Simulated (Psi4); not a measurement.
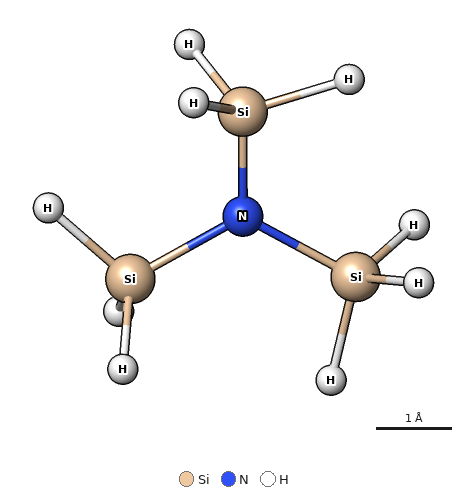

Figure 1. The structure (ball-and-stick view, seen at a tilt). Bond lengths as drawn: H–Si 1.49 Å and N–Si 1.48 to 1.74 Å.

# Single-point calculation, with input and output: Si3NH9

The run: single-point calculation of Si3NH9, SMILES [SiH3]N([SiH3])[SiH3]. Method and program: MP2/def2-TZVP, RHF (Psi4 1.11).

The input (run.py):
```python
import psi4

psi4.set_memory('1600 MB')
psi4.set_num_threads(1)
psi4.core.set_output_file('h9nsi3.out', False)

with open('h9nsi3.xyz') as f:
    atoms = ''.join(f.readlines()[2:])
mol = psi4.geometry('0 1\n' + atoms + 'symmetry c1')

psi4.set_options(dict(basis='def2-TZVP', num_frozen_docc=16))

result = psi4.energy("mp2")
print(f'mp2 energy: {result:.10f} Eh')
```

File h9nsi3.xyz:
```
13
H9NSi3
Si    -0.441635     1.224605    -0.693419
N     -0.000690    -0.000090     0.000350
Si     0.784860     0.112060     1.543580
Si    -0.265590    -1.552910    -0.727470
H     -1.070295     0.803145    -1.974279
H     -1.434935     1.979595     0.115241
H      0.703665     2.127385    -0.982959
H      0.020170    -0.607680     2.596110
H      2.158120    -0.455830     1.496860
H      0.862760     1.555850     1.894200
H     -1.713780    -1.813530    -0.940290
H      0.285610    -2.575110     0.202450
H      0.422990    -1.661990    -2.040670
```

Launched with:
```bash
python run.py
```

The program's output:
```
SCF Algorithm Type (re)set to DF.

   => Loading Basis Set <=

    Name: DEF2-TZVP
    Role: ORBITAL
    Keyword: BASIS

         ---------------------------------------------------------
                                   SCF
                              RHF Reference
                        1 Threads,   1525 MiB Core
         ---------------------------------------------------------

  ==> Geometry <==

    Molecular point group: c1
    Full point group: C1

    Geometry (in Angstrom), charge = 0, multiplicity = 1:

       Center              X                  Y                   Z               Mass
    ------------   -----------------  -----------------  -----------------  -----------------
         SI          -0.464049664529     1.287260136189    -0.728996552210    27.976926534650
         N           -0.023104664529     0.062565136189    -0.035227552210    14.003074004430
         SI           0.762445335471     0.174715136189     1.508002447790    27.976926534650
         SI          -0.288004664529    -1.490254863811    -0.763047552210    27.976926534650
         H           -1.092709664529     0.865800136189    -2.009856552210     1.007825032230
         H           -1.457349664529     2.042250136189     0.079663447790     1.007825032230
         H            0.681250335471     2.190040136189    -1.018536552210     1.007825032230
         H           -0.002244664529    -0.545024863811     2.560532447790     1.007825032230
         H            2.135705335471    -0.393174863811     1.461282447790     1.007825032230
         H            0.840345335471     1.618505136189     1.858622447790     1.007825032230
         H           -1.736194664529    -1.750874863811    -0.975867552210     1.007825032230
         H            0.263195335471    -2.512454863811     0.166872447790     1.007825032230
         H            0.400575335471    -1.599334863811    -2.076247552210     1.007825032230

  Running in c1 symmetry.

  Rotational constants: A =      0.12474  B =      0.10377  C =      0.06020 [cm^-1]
  Rotational constants: A =   3739.65940  B =   3111.06075  C =   1804.62367 [MHz]
  Nuclear repulsion =  305.229922163956303

  Charge       = 0
  Multiplicity = 1
  Electrons    = 58
  Nalpha       = 29
  Nbeta        = 29

  ==> Algorithm <==

  SCF Algorithm Type is DF.
  DIIS enabled.
  MOM disabled.
  Fractional occupation disabled.
  Guess Type is SAD.
  Energy threshold   = 1.00e-08
  Density threshold  = 1.00e-08
  Integral threshold = 1.00e-12

  ==> Primary Basis <==

  Basis Set: DEF2-TZVP
    Blend: DEF2-TZVP
    Number of shells: 86
    Number of basis functions: 196
    Number of Cartesian functions: 216
    Spherical Harmonics?: true
    Max angular momentum: 3

   => Loading Basis Set <=

    Name: (DEF2-TZVP AUX)
    Role: JKFIT
    Keyword: DF_BASIS_SCF

  ==> Integral Setup <==

  DFHelper Memory: AOs need 0.183 GiB; user supplied 1.118 GiB.
  SCF_SUBTYPE=INCORE selected. In-core MEM_DF algorithm will be used.
  Using in-core AOs.

  ==> MemDFJK: Density-Fitted J/K Matrices <==

    J tasked:                   Yes
    K tasked:                   Yes
    wK tasked:                   No
    Memory [MiB]:              1144
    Algorithm:                 Core
    Schwarz Cutoff:           1E-12
    Mask sparsity (%):       3.4881
    Fitting Condition:        1E-10

   => Auxiliary Basis Set <=

  Basis Set: (DEF2-TZVP AUX)
    Blend: DEF2-UNIVERSAL-JKFIT
    Number of shells: 193
    Number of basis functions: 623
    Number of Cartesian functions: 738
    Spherical Harmonics?: true
    Max angular momentum: 4

  Minimum eigenvalue in the overlap matrix is 8.6879705467E-04.
  Reciprocal condition number of the overlap matrix is 1.1947759123E-04.
    Using symmetric orthogonalization.

  ==> Pre-Iterations <==

  SCF Guess: Superposition of Atomic Densities via on-the-fly atomic UHF (no occupation information).

   -------------------------
    Irrep   Nso     Nmo
   -------------------------
     A        196     196
   -------------------------
    Total     196     196
   -------------------------

  ==> Iterations <==

                           Total Energy        Delta E     RMS |[F,P]|

   @DF-RHF iter SAD:  -926.47272055559699   -9.26473e+02   0.00000e+00
   @DF-RHF iter   1:  -926.36468284688851    1.08038e-01   3.14939e-03 ADIIS/DIIS
   @DF-RHF iter   2:  -926.49561816242294   -1.30935e-01   1.89684e-03 ADIIS/DIIS
   @DF-RHF iter   3:  -926.55687461654293   -6.12565e-02   3.07183e-04 ADIIS/DIIS
   @DF-RHF iter   4:  -926.55994375176033   -3.06914e-03   5.64350e-05 DIIS
   @DF-RHF iter   5:  -926.56007214854696   -1.28397e-04   1.04133e-05 DIIS
   @DF-RHF iter   6:  -926.56007845733177   -6.30878e-06   2.00733e-06 DIIS
   @DF-RHF iter   7:  -926.56007865274023   -1.95408e-07   5.72660e-07 DIIS
   @DF-RHF iter   8:  -926.56007866602511   -1.32849e-08   1.44045e-07 DIIS
   @DF-RHF iter   9:  -926.56007866716709   -1.14198e-09   2.87088e-08 DIIS
   @DF-RHF iter  10:  -926.56007866721382   -4.67253e-11   6.33328e-09 DIIS
  Energy and wave function converged.

  ==> Post-Iterations <==

    Orbital Energies [Eh]
    ---------------------

    Doubly Occupied:

       1A    -68.800230     2A    -68.800167     3A    -68.746834
       4A    -15.525586     5A     -6.148106     6A     -6.147842
       7A     -6.105525     8A     -4.254877     9A     -4.254788
      10A     -4.254648    11A     -4.254272    12A     -4.254245
      13A     -4.253992    14A     -4.215123    15A     -4.210461
      16A     -4.209701    17A     -1.188478    18A     -0.765039
      19A     -0.763124    20A     -0.669676    21A     -0.580436
      22A     -0.575450    23A     -0.561526    24A     -0.494935
      25A     -0.493428    26A     -0.483951    27A     -0.480658
      28A     -0.453016    29A     -0.405508

    Virtual:

      30A      0.102528    31A      0.136905    32A      0.142933
      33A      0.148366    34A      0.150123    35A      0.154587
      36A      0.158897    37A      0.167116    38A      0.172685
      39A      0.188247    40A      0.231086    41A      0.237102
      42A      0.270045    43A      0.272691    44A      0.282598
      45A      0.285321    46A      0.308046    47A      0.310861
      48A      0.347675    49A      0.360239    50A      0.369378
      51A      0.383538    52A      0.388337    53A      0.397103
      54A      0.402348    55A      0.416406    56A      0.420186
      57A      0.432923    58A      0.455002    59A      0.464630
      60A      0.473831    61A      0.487273    62A      0.552440
      63A      0.552685    64A      0.567362    65A      0.581778
      66A      0.591072    67A      0.615444    68A      0.631557
      69A      0.692429    70A      0.721693    71A      0.736646
      72A      0.736996    73A      0.746378    74A      0.755309
      75A      0.780639    76A      0.826111    77A      0.859015
      78A      0.903100    79A      0.910733    80A      0.937187
      81A      0.965239    82A      1.067192    83A      1.069912
      84A      1.101908    85A      1.126221    86A      1.131767
      87A      1.145757    88A      1.159953    89A      1.176866
      90A      1.199620    91A      1.217632    92A      1.227548
      93A      1.234506    94A      1.246733    95A      1.265808
      96A      1.288789    97A      1.294366    98A      1.297880
      99A      1.306354   100A      1.310921   101A      1.317874
     102A      1.330408   103A      1.367758   104A      1.399686
     105A      1.405299   106A      1.424423   107A      1.459983
     108A      1.467968   109A      1.517391   110A      1.528496
     111A      1.533457   112A      1.552801   113A      1.582147
     114A      1.593534   115A      1.617305   116A      1.619497
     117A      1.638524   118A      1.662463   119A      1.694560
     120A      1.776334   121A      1.794675   122A      1.812166
     123A      1.866994   124A      1.948267   125A      1.973805
     126A      1.998136   127A      2.026757   128A      2.035631
     129A      2.091989   130A      2.139723   131A      2.146072
     132A      2.164124   133A      2.167441   134A      2.183976
     135A      2.190211   136A      2.226511   137A      2.245195
     138A      2.274747   139A      2.281385   140A      2.305801
     141A      2.307337   142A      2.321272   143A      2.349450
     144A      2.364470   145A      2.385014   146A      2.422001
     147A      2.450961   148A      2.473589   149A      2.487098
     150A      2.602340   151A      2.620179   152A      2.665729
     153A      2.668509   154A      2.695437   155A      2.715513
     156A      2.726233   157A      2.782893   158A      2.807989
     159A      2.875776   160A      2.961228   161A      3.010030
     162A      3.060436   163A      3.063586   164A      3.159355
     165A      3.186405   166A      3.204537   167A      3.212663
     168A      3.226753   169A      3.290169   170A      3.434269
     171A      3.692363   172A      4.518031   173A      4.561988
     174A      4.570480   175A      4.636787   176A      4.676975
     177A      4.789834   178A      5.140235   179A      5.361432
     180A      5.425690   181A      5.514990   182A      5.756790
     183A      5.865002   184A      6.755463   185A      6.768294
     186A      6.850109   187A      6.853612   188A      6.866855
     189A      6.990325   190A      7.163379   191A      7.272344
     192A      7.354988   193A     11.731445   194A     11.745320
     195A     12.111716   196A     33.479555

    Final Occupation by Irrep:
              A
    DOCC [    29 ]
    NA   [    29 ]
    NB   [    29 ]

  @DF-RHF Final Energy:  -926.56007866721382

   => Energetics <=

    Nuclear Repulsion Energy =            305.2299221639563029
    One-Electron Energy =               -1890.8767577951430212
    Two-Electron Energy =                 659.0867569639727890
    Total Energy =                       -926.5600786672138156

Computation Completed

Properties will be evaluated at   0.000000,   0.000000,   0.000000 [a0]

Properties computed using the SCF density matrix

 Multipole Moments:

 ------------------------------------------------------------------------------------
     Multipole            Electronic (a.u.)      Nuclear  (a.u.)        Total (a.u.)
 ------------------------------------------------------------------------------------

 L = 1.  Multiply by 2.5417464519 to convert [e a0] to [Debye]
 Dipole X            :          0.1292433            0.0308299            0.1600732
 Dipole Y            :         -0.3515208           -0.0797977           -0.4313185
 Dipole Z            :          0.2092868            0.0440098            0.2532965
 Magnitude           :                                                    0.5251839

 ------------------------------------------------------------------------------------

	total time  =          4 seconds =       0.07 minutes

  //>>>>>>>>>>>>>>>>>>>>>>>>>>>>>>>>>>>//
  //               DFMP2               //
  //<<<<<<<<<<<<<<<<<<<<<<<<<<<<<<<<<<<//

   => Loading Basis Set <=

    Name: (DEF2-TZVP AUX)
    Role: RIFIT
    Keyword: DF_BASIS_MP2

	 --------------------------------------------------------
	                          DF-MP2
	      2nd-Order Density-Fitted Moller-Plesset Theory
	              RMP2 Wavefunction,   1 Threads

	 --------------------------------------------------------

   => Auxiliary Basis Set <=

  Basis Set: (DEF2-TZVP AUX)
    Blend: DEF2-TZVP-RI
    Number of shells: 172
    Number of basis functions: 550
    Number of Cartesian functions: 677
    Spherical Harmonics?: true
    Max angular momentum: 4

	 --------------------------------------------------------
	                 NBF =   196, NAUX =   550
	 --------------------------------------------------------
	   CLASS    FOCC     OCC    AOCC    AVIR     VIR    FVIR
	   PAIRS      16      29      13     167     167       0
	 --------------------------------------------------------

	-----------------------------------------------------------
	 ==================> DF-MP2 Energies <====================
	-----------------------------------------------------------
	 Reference Energy          =    -926.5600786672138156 [Eh]
	 Singles Energy            =      -0.0000000000000000 [Eh]
	 Same-Spin Energy          =      -0.1052319622128745 [Eh]
	 Opposite-Spin Energy      =      -0.4571372207888787 [Eh]
	 Correlation Energy        =      -0.5623691830017532 [Eh]
	 Total Energy              =    -927.1224478502156217 [Eh]
	-----------------------------------------------------------
	 ================> DF-SCS-MP2 Energies <==================
	-----------------------------------------------------------
	 SCS Same-Spin Scale       =       0.3333333333333333 [-]
	 SCS Opposite-Spin Scale   =       1.2000000000000000 [-]
	 SCS Same-Spin Energy      =      -0.0350773207376248 [Eh]
	 SCS Opposite-Spin Energy  =      -0.5485646649466545 [Eh]
	 SCS Correlation Energy    =      -0.5836419856842793 [Eh]
	 SCS Total Energy          =    -927.1437206528980823 [Eh]
	-----------------------------------------------------------

	total time  =          1 seconds =       0.02 minutes
```

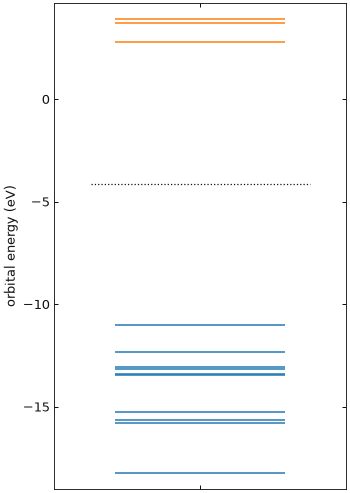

Figure 2. Orbital energies near the frontier (SCF reference); the dotted line parts filled from empty levels, and levels within 0.02 eV of each other stand side by side. Highest filled −11.03 eV, lowest empty 2.79 eV, 13.82 eV apart.

Results in brief:

- outcome: converged
- total energy: −927.122448 hartree
- SCF energy: −926.560079 hartree
- MP2 energy: −927.122448 hartree
- correlation energy: −0.562369 hartree
- basis functions: 196
- HOMO of the SCF reference: −11.03 eV
- LUMO of the SCF reference: 2.79 eV
- hardware: 1 thread of Intel Xeon @ 2.50GHz (Skylake/Cascade Lake), 96 GiB of memory available, shared host
- wall time: 6.6 s
- peak memory: 0.43 GiB
